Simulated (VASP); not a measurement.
# Pt: workfunction calculation (part 1 of 2)

The run: workfunction calculation of Pt (slab, 7 atoms in the cell). Method and program: Kohn-Sham DFT of a periodic cell, r2SCAN, VASP PAW PBE potentials, recommended, no spin polarisation (VASP 6.6.1).

The run did not end well.

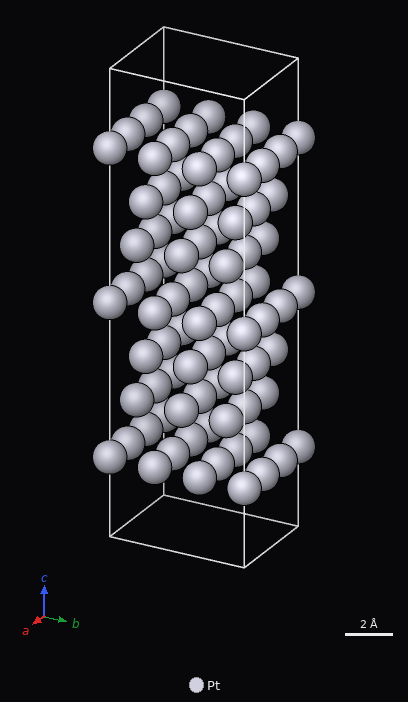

**Figure 1.** The structure (spheres-only view of the 3 × 3 repeat of the cell, with the vacuum cut short, seen slightly off an axis).

### Outcome

```tsv
quantity	value
outcome	not converged
electrons treated	70
free energy	−359.1740 eV
Fermi energy of the self-consistent step	3.781 eV
gap on the k-point mesh	none (metallic)
largest force (length of the vector)	0.346 eV/Å
hardware	1 thread of Intel Xeon (Granite Rapids), 64 GiB of memory available, shared host
wall time	19 min
peak memory	0.44 GiB
```

The run did not converge. Its last values are not results.

### INCAR
```
SYSTEM = Pt
PREC     = Accurate       ! precision mode
ENCUT    = 520            ! plane-wave cutoff, eV
EDIFF    = 1E-6           ! SCF threshold, eV
ISMEAR   = 0              ! smearing method
SIGMA    = 0.1            ! smearing width, eV
LREAL    = .FALSE.        ! projectors in reciprocal space
LASPH    = .TRUE.         ! aspherical terms in the spheres
NELM     = 60             ! most SCF steps
ALGO     = Normal         ! electronic algorithm
ISIF     = 2              ! what is computed and relaxed
LWAVE    = .FALSE.        ! write WAVECAR
LCHARG   = .TRUE.         ! write CHGCAR
METAGGA  = R2SCAN         ! meta-GGA
LMIXTAU  = .TRUE.       
LELF     = .TRUE.         ! ELF
LVHAR    = .TRUE.       
LVACPOTAV= .TRUE.
```

### KPOINTS
```
regular mesh
0
G
  12 12 1
  0 0 0
```

### POSCAR
```
Pt
1.0
    2.7746870094      0.0000000000      0.0000000000
    1.3873435047      2.4029494377      0.0000000000
    0.0000000000      0.0000000000     27.5931347378
Pt
7
Direct
    0.0000000000      0.0000000000      0.2536862907
    0.3333333333      0.3333333333      0.3357908605
    0.6666666667      0.6666666667      0.4178954302
    0.0000000000      0.0000000000      0.5000000000
    0.3333333333      0.3333333333      0.5821045698
    0.6666666667      0.6666666667      0.6642091395
    0.0000000000      0.0000000000      0.7463137093
```

Launched with:
```bash
cat potpaw_PBE.64/Pt/POTCAR > POTCAR
mpirun -np 1 vasp_std > vasp.out
```

### OSZICAR
```
N       E                     dE             d eps       ncg     rms          rms(c)
DAV:   1     0.152571030834E+03    0.15257E+03   -0.34899E+04  1604   0.154E+03
DAV:   2    -0.357294299293E+03   -0.50987E+03   -0.48479E+03  1868   0.324E+02
DAV:   3    -0.381073925693E+03   -0.23780E+02   -0.22369E+02  2004   0.617E+01
DAV:   4    -0.382556894955E+03   -0.14830E+01   -0.13916E+01  1916   0.126E+01
DAV:   5    -0.382627939010E+03   -0.71044E-01   -0.53776E-01  1984   0.252E+00    0.322E+01
DAV:   6    -0.381555320443E+03    0.10726E+01   -0.34576E+01  1832   0.383E+01    0.328E+01
DAV:   7    -0.383487091666E+03   -0.19318E+01   -0.64179E+01  2040   0.574E+01    0.269E+01
DAV:   8    -0.377515436932E+03    0.59717E+01   -0.51920E+01  1956   0.427E+01    0.265E+01
DAV:   9    -0.369442302985E+03    0.80731E+01   -0.13053E+01  1778   0.247E+01    0.123E+01
DAV:  10    -0.371761721320E+03   -0.23194E+01   -0.19008E+01  1808   0.294E+01    0.148E+01
DAV:  11    -0.369525072943E+03    0.22366E+01   -0.78267E+00  1810   0.159E+01    0.794E+00
DAV:  12    -0.368159773449E+03    0.13653E+01   -0.21455E+00  1834   0.876E+00    0.555E+00
DAV:  13    -0.367862731726E+03    0.29704E+00   -0.20161E-01  1824   0.269E+00    0.373E+00
DAV:  14    -0.366008132294E+03    0.18546E+01   -0.26374E-01  1792   0.303E+00    0.169E+00
DAV:  15    -0.364763784308E+03    0.12443E+01   -0.38498E-01  1804   0.344E+00    0.259E+00
DAV:  16    -0.363420640404E+03    0.13431E+01   -0.12863E-01  1772   0.236E+00    0.600E-01
DAV:  17    -0.362753271570E+03    0.66737E+00   -0.17286E-02  1778   0.931E-01    0.370E-01
DAV:  18    -0.361469602795E+03    0.12837E+01   -0.21938E-02  1620   0.122E+00    0.400E-01
DAV:  19    -0.360136580906E+03    0.13330E+01   -0.35482E-02  1624   0.157E+00    0.434E-01
DAV:  20    -0.359600451714E+03    0.53613E+00   -0.16624E-02  1716   0.886E-01    0.195E-01
DAV:  21    -0.359309634802E+03    0.29082E+00   -0.51083E-03  1620   0.555E-01    0.192E-01
DAV:  22    -0.358958125160E+03    0.35151E+00   -0.12876E-02  1642   0.885E-01    0.280E-01
DAV:  23    -0.358671612166E+03    0.28651E+00   -0.19781E-02  1628   0.107E+00    0.253E-01
DAV:  24    -0.358663989785E+03    0.76224E-02   -0.19886E-03  1770   0.336E-01    0.133E-01
DAV:  25    -0.358622121509E+03    0.41868E-01   -0.91952E-03  1608   0.713E-01    0.445E-02
DAV:  26    -0.358643882779E+03   -0.21761E-01   -0.23127E-04  1922   0.108E-01    0.405E-02
DAV:  27    -0.358885675639E+03   -0.24179E+00   -0.20152E-02  1598   0.104E+00    0.241E-01
DAV:  28    -0.358865711400E+03    0.19964E-01   -0.35812E-04  1802   0.109E-01    0.206E-01
DAV:  29    -0.358865829690E+03   -0.11829E-03   -0.34576E-05  1966   0.331E-02    0.229E-01
DAV:  30    -0.359073610300E+03   -0.20778E+00   -0.23719E-02  1670   0.905E-01    0.489E-01
DAV:  31    -0.359099520116E+03   -0.25910E-01   -0.14538E-03  1956   0.181E-01    0.550E-01
DAV:  32    -0.359128673910E+03   -0.29154E-01   -0.19194E-03  1652   0.261E-01    0.614E-01
DAV:  33    -0.359152114982E+03   -0.23441E-01   -0.34144E-03  1672   0.332E-01    0.693E-01
DAV:  34    -0.359150775824E+03    0.13392E-02   -0.69483E-05  1766   0.407E-02    0.684E-01
DAV:  35    -0.359153062139E+03   -0.22863E-02   -0.84089E-05  1752   0.523E-02    0.711E-01
DAV:  36    -0.359152703561E+03    0.35858E-03   -0.52128E-05  1670   0.584E-02    0.724E-01
DAV:  37    -0.359152372618E+03    0.33094E-03   -0.71616E-05  1760   0.507E-02    0.645E-01
DAV:  38    -0.359155052668E+03   -0.26800E-02   -0.92009E-05  1686   0.577E-02    0.609E-01
DAV:  39    -0.359151101929E+03    0.39507E-02   -0.87493E-05  1818   0.463E-02    0.573E-01
DAV:  40    -0.359166288785E+03   -0.15187E-01   -0.15776E-03  1636   0.237E-01    0.562E-01
DAV:  41    -0.359172588402E+03   -0.62996E-02   -0.79914E-04  1716   0.173E-01    0.558E-01
DAV:  42    -0.359170143900E+03    0.24445E-02   -0.73268E-05  1630   0.534E-02    0.557E-01
DAV:  43    -0.359170050339E+03    0.93561E-04   -0.10275E-06  1216   0.511E-03    0.556E-01
DAV:  44    -0.359170228622E+03   -0.17828E-03   -0.95720E-05  1670   0.613E-02    0.510E-01
DAV:  45    -0.359178961878E+03   -0.87333E-02   -0.33166E-03  1612   0.366E-01    0.458E-01
DAV:  46    -0.359180188819E+03   -0.12269E-02   -0.53135E-04  1732   0.148E-01    0.403E-01
DAV:  47    -0.359179702343E+03    0.48648E-03   -0.53168E-05  1814   0.429E-02    0.372E-01
DAV:  48    -0.359179981165E+03   -0.27882E-03   -0.45883E-04  1596   0.143E-01    0.371E-01
DAV:  49    -0.359179955107E+03    0.26058E-04   -0.38596E-05  1842   0.323E-02    0.345E-01
DAV:  50    -0.359175803057E+03    0.41520E-02   -0.26322E-03  1596   0.360E-01    0.252E-01
DAV:  51    -0.359170132289E+03    0.56708E-02   -0.16756E-03  1638   0.225E-01    0.100E-01
DAV:  52    -0.359174571370E+03   -0.44391E-02   -0.32833E-03  1604   0.366E-01    0.180E-01
DAV:  53    -0.359173842531E+03    0.72884E-03   -0.54333E-04  1662   0.158E-01    0.160E-01
DAV:  54    -0.359173720467E+03    0.12206E-03   -0.55637E-05  1616   0.557E-02    0.160E-01
DAV:  55    -0.359173643743E+03    0.76724E-04   -0.42294E-06  1466   0.133E-02    0.150E-01
DAV:  56    -0.359174445803E+03   -0.80206E-03   -0.20962E-03  1596   0.315E-01    0.118E-01
DAV:  57    -0.359175087804E+03   -0.64200E-03   -0.20895E-04  1722   0.924E-02    0.114E-01
DAV:  58    -0.359174964707E+03    0.12310E-03   -0.46461E-05  1598   0.503E-02    0.102E-01
DAV:  59    -0.359174084646E+03    0.88006E-03   -0.56045E-05  1620   0.494E-02    0.816E-02
DAV:  60    -0.359174001003E+03    0.83643E-04   -0.72521E-05  1612   0.583E-02
   1 F= -.35917400E+03 E0= -.35914071E+03  d E =-.665860E-01
```

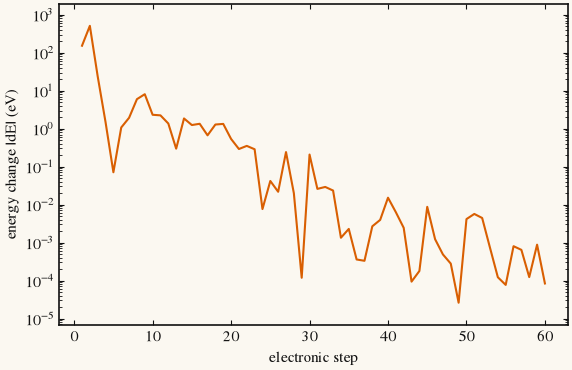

**Figure 2.** Convergence of the self-consistent field: energy change |dE| against the electronic step. It takes 60 electronic steps. The density is held fixed in the first few steps, and dE rises again when its update begins.

### Parts of OUTCAR
```
SYSTEM = Pt
   PREC = Accurate
   ENCUT = 520
   EDIFF = 1E-6
   ISMEAR = 0
   LREAL = .FALSE.
   LASPH = .TRUE.
   NELM = 60
   ISIF = 2
   METAGGA = R2SCAN

 ion  position               nearest neighbor table
   1  0.000  0.000  0.254-   2 2.77   2 2.77   2 2.77
   2  0.333  0.333  0.336-   3 2.77   3 2.77   3 2.77   1 2.77   1 2.77   1 2.77
   3  0.667  0.667  0.418-   2 2.77   2 2.77   2 2.77   4 2.77   4 2.77   4 2.77
   4  0.000  0.000  0.500-   3 2.77   5 2.77   3 2.77   5 2.77   5 2.77   3 2.77
   5  0.333  0.333  0.582-   6 2.77   6 2.77   6 2.77   4 2.77   4 2.77   4 2.77
   6  0.667  0.667  0.664-   5 2.77   5 2.77   5 2.77   7 2.77   7 2.77   7 2.77
   7  0.000  0.000  0.746-   6 2.77   6 2.77   6 2.77

  LATTYP: Found a hexagonal cell.
 ALAT       =     2.7746870094
 C/A-ratio  =     9.9445936224

  Lattice vectors:

 A1 = (  -1.3873435047,  -2.4029494377,   0.0000000000)
 A2 = (   2.7746870094,   0.0000000000,   0.0000000000)
 A3 = (   0.0000000000,   0.0000000000,  27.5931347378)

Analysis of symmetry for initial positions (statically):
=====================================================================
 Subroutine PRICEL returns:
 Original cell was already a primitive cell.

 Routine SETGRP: Setting up the symmetry group for a
 hexagonal supercell.

 Subroutine GETGRP returns: Found 12 space group operations
 (whereof 12 operations were pure point group operations)
 out of a pool of 24 trial point group operations.

The static configuration has the point symmetry D_3d.

Analysis of symmetry for dynamics (positions and initial velocities):
=====================================================================
 Subroutine PRICEL returns:
 Original cell was already a primitive cell.

 Routine SETGRP: Setting up the symmetry group for a
 hexagonal supercell.

 Subroutine GETGRP returns: Found 12 space group operations
 (whereof 12 operations were pure point group operations)
 out of a pool of 24 trial point group operations.

The dynamic configuration has the point symmetry D_3d.

 Subroutine INISYM returns: Found 12 space group operations
 (whereof 12 operations are pure point group operations),
 and found     1 'primitive' translations

----------------------------------------------------------------------------------------

                                     Primitive cell

  volume of cell :     183.9754

  direct lattice vectors                    reciprocal lattice vectors
     2.774687009  0.000000000  0.000000000     0.360401010 -0.208077620  0.000000000
     1.387343505  2.402949438  0.000000000     0.000000000  0.416155240  0.000000000
     0.000000000  0.000000000 27.593134738     0.000000000  0.000000000  0.036240899

  length of vectors
     2.774687009  2.774687009 27.593134738     0.416155240  0.416155240  0.036240899

  position of ions in fractional coordinates (direct lattice)
     0.000000000  0.000000000  0.253686291
     0.333333333  0.333333333  0.335790860
     0.666666667  0.666666667  0.417895430
     0.000000000  0.000000000  0.500000000
     0.333333333  0.333333333  0.582104570
     0.666666667  0.666666667  0.664209140
     0.000000000  0.000000000  0.746313709

  ion indices of the primitive-cell ions
   primitive index   ion index
                 1           1
                 2           2
                 3           3
                 4           4
                 5           5
                 6           6
                 7           7

----------------------------------------------------------------------------------------

 KPOINTS: regular mesh

Automatic generation of k-mesh.
 Grid dimensions read from file:
 generate k-points for:   12   12    1

 Generating k-lattice:

  Cartesian coordinates                     Fractional coordinates (reciprocal lattice)
     0.030033417 -0.017339802  0.000000000     0.083333333  0.000000000  0.000000000
     0.000000000  0.034679603  0.000000000     0.000000000  0.083333333  0.000000000
     0.000000000  0.000000000  0.036240899     0.000000000  0.000000000  1.000000000

  Length of vectors
     0.034679603  0.034679603  0.036240899

  Shift w.r.t. Gamma in fractional coordinates (k-lattice)
     0.000000000  0.000000000  0.000000000

 Subroutine IBZKPT returns following result:
 ===========================================

 Found     19 irreducible k-points:

 Following reciprocal coordinates:
            Coordinates               Weight
  0.000000  0.000000  0.000000      1.000000
  0.083333  0.000000  0.000000      6.000000
  0.166667  0.000000  0.000000      6.000000
  0.250000  0.000000  0.000000      6.000000
  0.333333  0.000000  0.000000      6.000000
  0.416667  0.000000  0.000000      6.000000
  0.500000  0.000000  0.000000      3.000000
  0.166667  0.083333  0.000000      6.000000
  0.250000  0.083333  0.000000     12.000000
  0.333333  0.083333  0.000000     12.000000
  0.416667  0.083333  0.000000     12.000000
  0.500000  0.083333  0.000000     12.000000
  0.333333  0.166667  0.000000      6.000000
  0.416667  0.166667  0.000000     12.000000
  0.500000  0.166667  0.000000     12.000000
 -0.416667  0.166667  0.000000      6.000000
  0.500000  0.250000  0.000000      6.000000
 -0.416667  0.250000  0.000000     12.000000
 -0.333333  0.333333  0.000000      2.000000
```
